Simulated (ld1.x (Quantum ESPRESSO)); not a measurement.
**Bk: pseudopotential generation (part 2 of 2)**

Continued. System: berkelium (Bk, Z = 97), core [Xe] 4f14 5d10 6s2, reference valence 5f8 6p6 6d1 7s2 7p0, valence charge 17. Method: TM potential, LDA (PZ), fully relativistic, made with ld1.x (Quantum ESPRESSO) 7.5.

**Output of the test run (extracts)**
```
     ---------------------- Testing the pseudopotential ----------------------

     Bk
     dirac relativistic calculation

     atomic number is 97.00   valence charge is 17.00
     dft =PZ   lsd =0 sic =0 latt =0  beta=0.20 tr2=1.0E-14
     mesh =1295 r(mesh) =  99.51307 xmin = -7.00 dx = 0.01250

     n l  j  nl             e AE (Ry)       e PS (Ry)    De AE-PS (Ry)
     4 3 2.5 5F   1( 3.43)       -0.61594       -0.61547       -0.00046
     4 3 3.5 5F   1( 4.57)       -0.50166       -0.50168        0.00002
     2 1 0.5 6P   1( 2.00)       -2.68272       -2.01342       -0.66930  !
     2 1 1.5 6P   1( 4.00)       -1.74364       -2.01342        0.26978  !
     3 2 1.5 6D   1( 0.40)       -0.18203       -0.18203        0.00000
     3 2 2.5 6D   1( 0.60)       -0.13823       -0.13823        0.00000
     1 0 0.5 7S   1( 2.00)       -0.35263       -0.35263        0.00000
     3 1 0.5 7P   1( 0.00)       -0.12848       -0.12848        0.00000
     3 1 1.5 7P   1( 0.00)       -0.07538       -0.07538        0.00000

     eps = 6.1E-15  iter = 25

     Etot =  -64426.282429 Ry,  -32213.141215 Ha, -876564.227786 eV
     Etotps =  -169.518494 Ry,     -84.759247 Ha,   -2306.416607 eV

     Ekin =     144.285757 Ry,      72.142878 Ha,    1963.107730 eV
     Encl =    -361.317921 Ry,    -180.658961 Ha,   -4915.980757 eV
     Ehrt =     157.924134 Ry,      78.962067 Ha,    2148.667310 eV
     Ecxc =     -18.480748 Ry,      -9.240374 Ha,    -251.443379 eV
     Epseu=     -91.929716 Ry,     -45.964858 Ha,   -1250.767511 eV

     ---------------------- End of pseudopotential test ----------------------

     ---------------------- Testing the pseudopotential ----------------------

     Bk
     dirac relativistic calculation

     atomic number is 97.00   valence charge is 17.00
     dft =PZ   lsd =0 sic =0 latt =0  beta=0.20 tr2=1.0E-14
     mesh =1295 r(mesh) =  99.51307 xmin = -7.00 dx = 0.01250

     n l  j  nl             e AE (Ry)       e PS (Ry)    De AE-PS (Ry)
     4 3 2.5 5F   1( 3.86)       -0.32726       -0.01149       -0.31577  !
     4 3 3.5 5F   1( 5.14)       -0.22022       -0.00595       -0.21427  !
     2 1 0.5 6P   1( 2.00)       -2.45114       -0.00000       -2.45114  !
     2 1 1.5 6P   1( 4.00)       -1.55503       -0.00000       -1.55503  !
     3 2 1.5 6D   1( 0.00)       -0.10142       -0.10142        0.00000
     3 2 2.5 6D   1( 0.00)       -0.07043       -0.07043        0.00000
     1 0 0.5 7S   1( 2.00)       -0.30562       -0.31767        0.01205  !
     3 1 0.5 7P   1( 0.00)       -0.10486       -0.10486        0.00000
     3 1 1.5 7P   1( 0.00)       -0.06085       -0.06085        0.00000

     eps = 8.6E-15  iter = 45

     Etot =  -64426.570345 Ry,  -32213.285172 Ha, -876568.145078 eV
     Etotps =   -16.675914 Ry,      -8.337957 Ha,    -226.887375 eV
     dEtot_ae =      -0.287916 Ry
     dEtot_ps =     152.842579 Ry,   Delta E=    -153.130495 Ry

     Ekin =      84.887854 Ry,      42.443927 Ha,    1154.958095 eV
     Encl =    -114.100043 Ry,     -57.050022 Ha,   -1552.410177 eV
     Ehrt =      17.496699 Ry,       8.748350 Ha,     238.054718 eV
     Ecxc =      -4.960424 Ry,      -2.480212 Ha,     -67.490011 eV

     ---------------------- End of pseudopotential test ----------------------

     ---------------------- Testing the pseudopotential ----------------------

     Bk
     dirac relativistic calculation

     atomic number is 97.00   valence charge is 17.00
     dft =PZ   lsd =0 sic =0 latt =0  beta=0.20 tr2=1.0E-14
     mesh =1295 r(mesh) =  99.51307 xmin = -7.00 dx = 0.01250

     n l  j  nl             e AE (Ry)       e PS (Ry)    De AE-PS (Ry)
     4 3 2.5 5F   1( 3.86)       -0.80977       -0.79675       -0.01302  !
     4 3 3.5 5F   1( 5.14)       -0.70225       -0.69057       -0.01167  !
     2 1 0.5 6P   1( 2.00)       -2.93757       -2.28588       -0.65169  !
     2 1 1.5 6P   1( 4.00)       -2.03946       -2.28588        0.24642  !
     3 2 1.5 6D   1( 0.00)       -0.53153       -0.53458        0.00306
     3 2 2.5 6D   1( 0.00)       -0.48791       -0.48997        0.00206
     1 0 0.5 7S   1( 1.00)       -0.70327       -0.70739        0.00412
     3 1 0.5 7P   1( 0.00)       -0.44784       -0.44784        0.00000
     3 1 1.5 7P   1( 0.00)       -0.36702       -0.36702        0.00000

     eps = 6.4E-15  iter = 21

     Etot =  -64426.069987 Ry,  -32213.034994 Ha, -876561.337368 eV
     Etotps =  -169.296182 Ry,     -84.648091 Ha,   -2303.391894 eV
     dEtot_ae =       0.212442 Ry
     dEtot_ps =       0.222312 Ry,   Delta E=      -0.009870 Ry

     Ekin =     151.708511 Ry,      75.854255 Ha,    2064.099441 eV
     Encl =    -358.137301 Ry,    -179.068650 Ha,   -4872.706213 eV
     Ehrt =     154.043947 Ry,      77.021974 Ha,    2095.874673 eV
     Ecxc =     -18.598971 Ry,      -9.299485 Ha,    -253.051892 eV
     Epseu=     -98.312368 Ry,     -49.156184 Ha,   -1337.607904 eV

     ---------------------- End of pseudopotential test ----------------------

     ---------------------- Testing the pseudopotential ----------------------

     Bk
     dirac relativistic calculation

     atomic number is 97.00   valence charge is 17.00
     dft =PZ   lsd =0 sic =0 latt =0  beta=0.20 tr2=1.0E-14
     mesh =1295 r(mesh) =  99.51307 xmin = -7.00 dx = 0.01250

     n l  j  nl             e AE (Ry)       e PS (Ry)    De AE-PS (Ry)
     4 3 2.5 5F   1( 3.86)       -1.36112       -1.34577       -0.01535  !
     4 3 3.5 5F   1( 5.14)       -1.25283       -1.23915       -0.01368  !
     2 1 0.5 6P   1( 2.00)       -3.49353       -2.84061       -0.65292  !
     2 1 1.5 6P   1( 4.00)       -2.59024       -2.84061        0.25036  !
     3 2 1.5 6D   1( 0.00)       -1.01782       -1.02388        0.00606  !
     3 2 2.5 6D   1( 0.00)       -0.96224       -0.96727        0.00503  !
     1 0 0.5 7S   1( 0.00)       -1.12667       -1.13549        0.00881  !
     3 1 0.5 7P   1( 0.00)       -0.81313       -0.81313        0.00000
     3 1 1.5 7P   1( 0.00)       -0.69183       -0.69183        0.00000

     eps = 8.7E-16  iter = 14

     Etot =  -64425.154148 Ry,  -32212.577074 Ha, -876548.876735 eV
     Etotps =  -168.374043 Ry,     -84.187021 Ha,   -2290.845556 eV
     dEtot_ae =       1.128281 Ry
     dEtot_ps =       1.144451 Ry,   Delta E=      -0.016170 Ry

     Ekin =     152.416539 Ry,      76.208269 Ha,    2073.732655 eV
     Encl =    -348.667461 Ry,    -174.333730 Ha,   -4743.862471 eV
     Ehrt =     145.461510 Ry,      72.730755 Ha,    1979.104667 eV
     Ecxc =     -18.263459 Ry,      -9.131729 Ha,    -248.487013 eV
     Epseu=     -99.321173 Ry,     -49.660586 Ha,   -1351.333394 eV

     ---------------------- End of pseudopotential test ----------------------

     ---------------------- Testing the pseudopotential ----------------------

     Bk
     dirac relativistic calculation

     atomic number is 97.00   valence charge is 17.00
     dft =PZ   lsd =0 sic =0 latt =0  beta=0.20 tr2=1.0E-14
     mesh =1295 r(mesh) =  99.51307 xmin = -7.00 dx = 0.01250

     n l  j  nl             e AE (Ry)       e PS (Ry)    De AE-PS (Ry)
     4 3 2.5 5F   1( 3.00)       -3.55797       -3.52632       -0.03165  !
     4 3 3.5 5F   1( 4.00)       -3.43354       -3.40304       -0.03050  !
     2 1 0.5 6P   1( 2.00)       -5.53113       -4.79348       -0.73766  !
     2 1 1.5 6P   1( 4.00)       -4.49817       -4.79348        0.29531  !
     3 2 1.5 6D   1( 0.00)       -2.61192       -2.57975       -0.03217  !
     3 2 2.5 6D   1( 0.00)       -2.51382       -2.48640       -0.02742  !
     1 0 0.5 7S   1( 0.00)       -2.42196       -2.95383        0.53187  !
     3 1 0.5 7P   1( 0.00)       -1.97011       -0.59103       -1.37908  !
     3 1 1.5 7P   1( 0.00)       -1.74165       -0.52249       -1.21915  !

     eps = 3.1E-15  iter = 12

     Etot =  -64420.446041 Ry,  -32210.223020 Ha, -876484.819678 eV
     Etotps =  -163.711445 Ry,     -81.855722 Ha,   -2227.407680 eV
     dEtot_ae =       5.836388 Ry
     dEtot_ps =       5.807049 Ry,   Delta E=       0.029339 Ry

     Ekin =     134.663983 Ry,      67.331992 Ha,    1832.196833 eV
     Encl =    -311.243494 Ry,    -155.621747 Ha,   -4234.683467 eV
     Ehrt =     115.757370 Ry,      57.878685 Ha,    1574.959247 eV
     Ecxc =     -16.026929 Ry,      -8.013465 Ha,    -218.057483 eV
     Epseu=     -86.862374 Ry,     -43.431187 Ha,   -1181.822811 eV

     ---------------------- End of pseudopotential test ----------------------

     ---------------------- Testing the pseudopotential ----------------------

     Bk
     dirac relativistic calculation

     atomic number is 97.00   valence charge is 17.00
     dft =PZ   lsd =0 sic =0 latt =0  beta=0.20 tr2=1.0E-14
     mesh =1295 r(mesh) =  99.51307 xmin = -7.00 dx = 0.01250

     n l  j  nl             e AE (Ry)       e PS (Ry)    De AE-PS (Ry)
     4 3 2.5 5F   1( 3.86)       -0.31369       -0.00330       -0.31039  !
     4 3 3.5 5F   1( 5.14)       -0.20675       -0.00558       -0.20117  !
     2 1 0.5 6P   1( 2.00)       -2.43646       -0.00000       -2.43646  !
     2 1 1.5 6P   1( 4.00)       -1.54171       -0.00000       -1.54171  !
     3 2 1.5 6D   1( 0.20)       -0.09651       -0.00309       -0.09342  !
     3 2 2.5 6D   1( 0.30)       -0.06698       -0.00218       -0.06480  !
     1 0 0.5 7S   1( 1.50)       -0.30306       -0.31499        0.01193  !
     3 1 0.5 7P   1( 0.00)       -0.10609       -0.10609        0.00000
     3 1 1.5 7P   1( 0.00)       -0.06443       -0.06443        0.00000

     eps = 7.6E-15  iter = 62

     Etot =  -64426.458558 Ry,  -32213.229279 Ha, -876566.624135 eV
     Etotps =   -16.480897 Ry,      -8.240449 Ha,    -224.234033 eV
     dEtot_ae =      -0.176128 Ry
     dEtot_ps =     153.037597 Ry,   Delta E=    -153.213725 Ry

     Ekin =      85.082872 Ry,      42.541436 Ha,    1157.611441 eV
     Encl =    -114.100044 Ry,     -57.050022 Ha,   -1552.410182 eV
     Ehrt =      17.496699 Ry,       8.748350 Ha,     238.054720 eV
     Ecxc =      -4.960424 Ry,      -2.480212 Ha,     -67.490012 eV

     ---------------------- End of pseudopotential test ----------------------

     ---------------------- Testing the pseudopotential ----------------------

     Bk
     dirac relativistic calculation

     atomic number is 97.00   valence charge is 17.00
     dft =PZ   lsd =0 sic =0 latt =0  beta=0.20 tr2=1.0E-14
     mesh =1295 r(mesh) =  99.51307 xmin = -7.00 dx = 0.01250

     n l  j  nl             e AE (Ry)       e PS (Ry)    De AE-PS (Ry)
     4 3 2.5 5F   1( 3.86)       -0.55811       -0.02176       -0.53635  !
     4 3 3.5 5F   1( 5.14)       -0.45043       -0.01880       -0.43163  !
     2 1 0.5 6P   1( 2.00)       -2.68712       -0.00000       -2.68712  !
     2 1 1.5 6P   1( 4.00)       -1.78704       -0.00000       -1.78704  !
     3 2 1.5 6D   1( 0.00)       -0.27442       -0.27442        0.00000
     3 2 2.5 6D   1( 0.00)       -0.23234       -0.23234        0.00000
     1 0 0.5 7S   1( 0.00)       -0.44641       -0.44641        0.00000
     3 1 0.5 7P   1( 0.67)       -0.21405       -0.03434       -0.17970  !
     3 1 1.5 7P   1( 1.33)       -0.15397       -0.03434       -0.11963  !

     eps = 4.0E-15  iter = 78

     Etot =  -64426.069156 Ry,  -32213.034578 Ha, -876561.326057 eV
     Etotps =   -16.214995 Ry,      -8.107497 Ha,    -220.616245 eV
     dEtot_ae =       0.213273 Ry
     dEtot_ps =     153.303499 Ry,   Delta E=    -153.090226 Ry

     Ekin =      85.348774 Ry,      42.674387 Ha,    1161.229234 eV
     Encl =    -114.100044 Ry,     -57.050022 Ha,   -1552.410189 eV
     Ehrt =      17.496699 Ry,       8.748350 Ha,     238.054722 eV
     Ecxc =      -4.960424 Ry,      -2.480212 Ha,     -67.490012 eV

     ---------------------- End of pseudopotential test ----------------------

     ---------------------- Testing the pseudopotential ----------------------

     Bk
     dirac relativistic calculation

     atomic number is 97.00   valence charge is 17.00
     dft =PZ   lsd =0 sic =0 latt =0  beta=0.20 tr2=1.0E-14
     mesh =1295 r(mesh) =  99.51307 xmin = -7.00 dx = 0.01250

     n l  j  nl             e AE (Ry)       e PS (Ry)    De AE-PS (Ry)
     4 3 2.5 5F   1( 3.86)       -0.73673       -0.72595       -0.01078  !
     4 3 3.5 5F   1( 5.14)       -0.62955       -0.62011       -0.00944  !
     2 1 0.5 6P   1( 2.00)       -2.86191       -2.21589       -0.64602  !
     2 1 1.5 6P   1( 4.00)       -1.96841       -2.21589        0.24748  !
     3 2 1.5 6D   1( 0.40)       -0.48303       -0.48821        0.00518  !
     3 2 2.5 6D   1( 0.60)       -0.44249       -0.44633        0.00384
     1 0 0.5 7S   1( 0.00)       -0.66658       -0.67122        0.00464
     3 1 0.5 7P   1( 0.00)       -0.42025       -0.42025        0.00000
     3 1 1.5 7P   1( 0.00)       -0.34560       -0.34560        0.00000

     eps = 7.7E-15  iter = 17

     Etot =  -64425.866822 Ry,  -32212.933411 Ha, -876558.573161 eV
     Etotps =  -169.092083 Ry,     -84.546042 Ha,   -2300.614994 eV
     dEtot_ae =       0.415607 Ry
     dEtot_ps =       0.426411 Ry,   Delta E=      -0.010803 Ry

     Ekin =     152.163004 Ry,      76.081502 Ha,    2070.283138 eV
     Encl =    -359.524803 Ry,    -179.762402 Ha,   -4891.584146 eV
     Ehrt =     155.173098 Ry,      77.586549 Ha,    2111.237550 eV
     Ecxc =     -18.707384 Ry,      -9.353692 Ha,    -254.526920 eV
     Epseu=     -98.195998 Ry,     -49.097999 Ha,   -1336.024616 eV

     ---------------------- End of pseudopotential test ----------------------
```

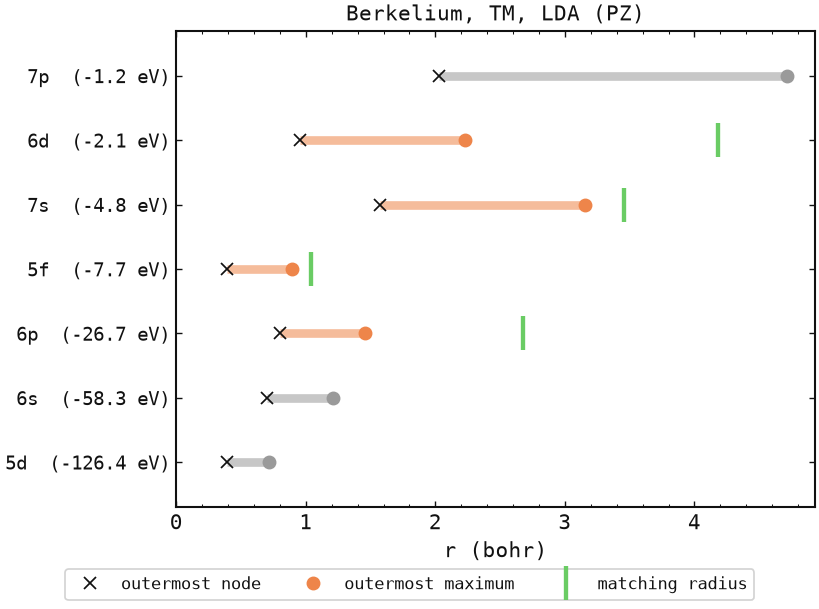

Outer shells of the all-electron reference atom: each bar runs from the outermost node (or the nucleus) to the outermost maximum of u(r); the tick is the radius chosen for the pseudo-wave. Shells without a tick have no pseudo-wave of their own. Levels, nodes and maxima are from ld1.x, scalar-relativistic.

- Radii against the shells: 6p: 2.68 bohr, outside the maximum; 5f: 1.04 bohr, outside the maximum; 7s: 3.46 bohr, outside the maximum; 6d: 4.18 bohr, outside the maximum. In the spherical-Bessel test 5f5/2 stands at 0.099 Ry at the top cutoff of 400 Ry against −0.616 Ry all-electron; 6p1/2 stands at −1.398 Ry at the top cutoff of 400 Ry, still falling, against −2.683 Ry all-electron and −2.013 Ry from the radial solver of ld1.x; 6p3/2 stands at −1.398 Ry at the top cutoff of 400 Ry, still falling, against −1.744 Ry all-electron and −2.013 Ry from the radial solver of ld1.x (4 more miss too). The test also has an s level at −77.8 Ry, an f5/2 level at −2.1 Ry and an f7/2 level at −1.9 Ry, far below the valence levels of the same l, which points to ghost states. No cutoff can be given, and the search for ghost states has no verdict.

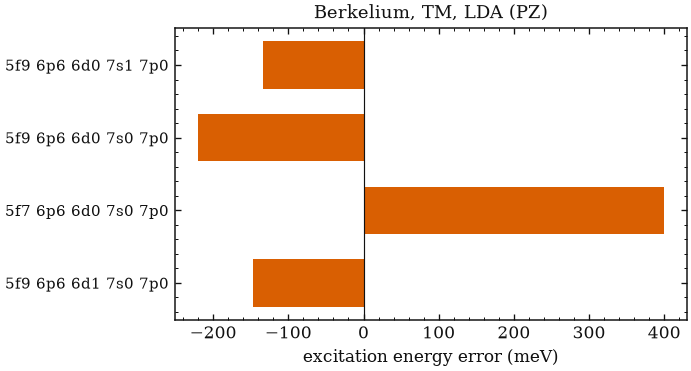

Errors, all-electron minus pseudo, of the energies of valence configurations relative to the unpolarised reference 5f8 6p6 6d1 7s2 7p0. Not all tests gave a result: 3 of 7 tests not solved.

- Worst configuration: 5f7 6p6 6d0 7s0 7p0 (charge +4): the error is +399 meV on an all-electron energy of +79.41 eV relative to the reference, or 0.5 %. Note that the pseudo-atom misses its own reference levels by up to 9.11 eV.
- Errors in meV: 5f9 6p6 6d0 7s1 7p0: -134; 5f9 6p6 6d0 7s0 7p0: -220; 5f7 6p6 6d0 7s0 7p0: +399; 5f9 6p6 6d1 7s0 7p0: -147.
- Configurations within 10 meV and within 50 meV: 0 and 0 of 4.

**Input file**
```
 &input
   title='Bk', zed=97., rel=2, dft='PZ', iswitch=3,
   config='[Rn] 5f8 6d1 7s2 7p0', rel_dist='average',
   nld=7, rlderiv=4.55, eminld=-4.0, emaxld=5.0, deld=0.02
 /
 &inputp
   pseudotype=2, tm=.true., lloc=1,
   nlcc=.false.,
   file_pseudopw='Bk.UPF', file_wfcaegen='ae.wfc', file_wfcncgen='nc.wfc', file_beta='beta', file_chi='chi'
 /
4
7S  1  0   2.00   0.00  3.46  3.46  0.0
6D  3  2   1.00   0.00  4.18  4.18  0.0
5F  4  3   8.00   0.00  1.04  1.04  0.0
6P  2  1   6.00   0.00  2.68  2.68  0.0
 &test
   configts(1)='5f8 6p6 6d1 7s2 7p0'
 /
```

**Input of the test run**
```
 &input
   title='Bk', zed=97., rel=2, dft='PZ', iswitch=2,
   config='[Rn] 5f8 6d1 7s2 7p0', rel_dist='average'
 /
 &test
   file_pseudo='Bk.UPF', nconf=8,
   configts(1)='5f8 6p6 6d1 7s2 7p0',
   configts(2)='5f9 6p6 6d0 7s2 7p0',
   configts(3)='5f9 6p6 6d0 7s1 7p0',
   configts(4)='5f9 6p6 6d0 7s0 7p0',
   configts(5)='5f7 6p6 6d0 7s0 7p0',
   configts(6)='5f9 6p6 6d0.5 7s1.5 7p0',
   configts(7)='5f9 6p6 6d0 7s0 7p2',
   configts(8)='5f9 6p6 6d1 7s0 7p0'
 /
```

Run as:
```bash
ld1.x < Bk.in > Bk.out
```

**Summary**

- outcome: generated; the Bessel test doesn't meet the 5f5/2 level; no spin-orbit splitting in 6p; the pseudo-atom misses its reference levels by up to 9.11 eV (6p); ld1.x warns of wrong node counts
- reference test: the pseudo-atom misses its own reference levels by up to 9.11 eV
- configuration tests: 3 of 7 tests not solved
- largest excitation error among the tests solved: +399 meV (all-electron minus pseudo) for 5f7 6p6 6d0 7s0 7p0
- range over which the phases arctan(r u′/u) at the test radius agree within 0.05 rad (a looser test near the poles than one of phase shifts): s: up to about 0.9 Ry; p1/2: up to about -2.1 Ry; p3/2: not judged, since its reference level lies on a steep step; d3/2: up to about 0.7 Ry; d5/2: up to about 0.8 Ry; f5/2: up to about 2.4 Ry; f7/2: up to about 2.4 Ry
- hardware: 1 CPU thread, shared host
- wall time: 6.2 s

**Remarks**

An excitation error of 399 meV in its own tests makes this a poorly transferable potential. The potential has no spin-orbit splitting in 6p, whose channel is the local potential: both pseudo levels lie at −2.0134 Ry, against −2.6827 and −1.7436 Ry all-electron. In the spherical-Bessel test 5f5/2 stands at 0.099 Ry at the top cutoff of 400 Ry against −0.616 Ry all-electron; 6p1/2 stands at −1.398 Ry at the top cutoff of 400 Ry, still falling, against −2.683 Ry all-electron and −2.013 Ry from the radial solver of ld1.x; 6p3/2 stands at −1.398 Ry at the top cutoff of 400 Ry, still falling, against −1.744 Ry all-electron and −2.013 Ry from the radial solver of ld1.x (4 more miss too). The test also has an s level at −77.8 Ry, an f5/2 level at −2.1 Ry and an f7/2 level at −1.9 Ry, far below the valence levels of the same l, which points to ghost states. No cutoff can be given, and the search for ghost states has no verdict. ld1.x warns that it found 1 node in place of 0 for 5f and 0 nodes in place of 1 for the p state with pseudo n = 3. It picks states by counting nodes, so it can end on another state than the one meant. In the reference test the levels of these shells still match within 0.00046 Ry.
